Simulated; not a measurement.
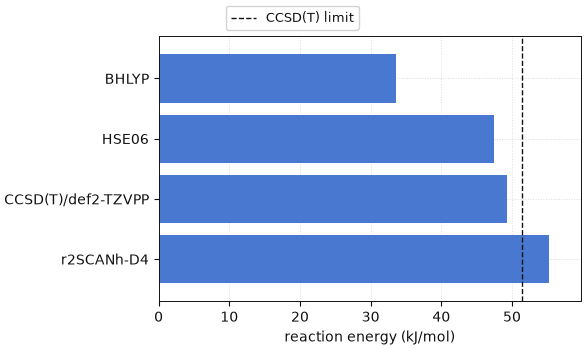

Electronic reaction energy of CH₄BFSe (CB(F)[SeH]) + H₂ ([H][H]) → CH₄BF (CBF) + H₂Se ([SeH2]) (SMILES in brackets) at several levels (functionals in def2-TZVPP unless a basis is named), isolated molecules at PBE0-D4 triple-zeta geometries, minima by their frequencies, no zero-point or thermal terms. The line is frozen-core CCSD(T) at the basis limit (MP2 extrapolated from triple and quadruple zeta, plus CCSD(T) less MP2 in a smaller set). No dispersion term is added to BHLYP and HSE06. The distance of CCSD(T)/def2-TZVPP to the limit includes basis error.

Which level comes closest to the line (CCSD(T) limit), and which misses most?

Closest CCSD(T)/def2-TZVPP (49.4 kJ/mol), against 51.5 kJ/mol; farthest BHLYP (33.5 kJ/mol).

Give the values.

```tsv
level	kJ/mol	less CCSD(T) limit
BHLYP	33.5	−17.9
HSE06	47.5	−4.0
CCSD(T)/def2-TZVPP	49.4	−2.1
r2SCANh-D4	55.3	3.8
CCSD(T) limit	51.5	0.0
```

Note: no scalar relativity up to krypton; outer-core shells are correlated without core-valence functions, which makes the correlated values less sure.
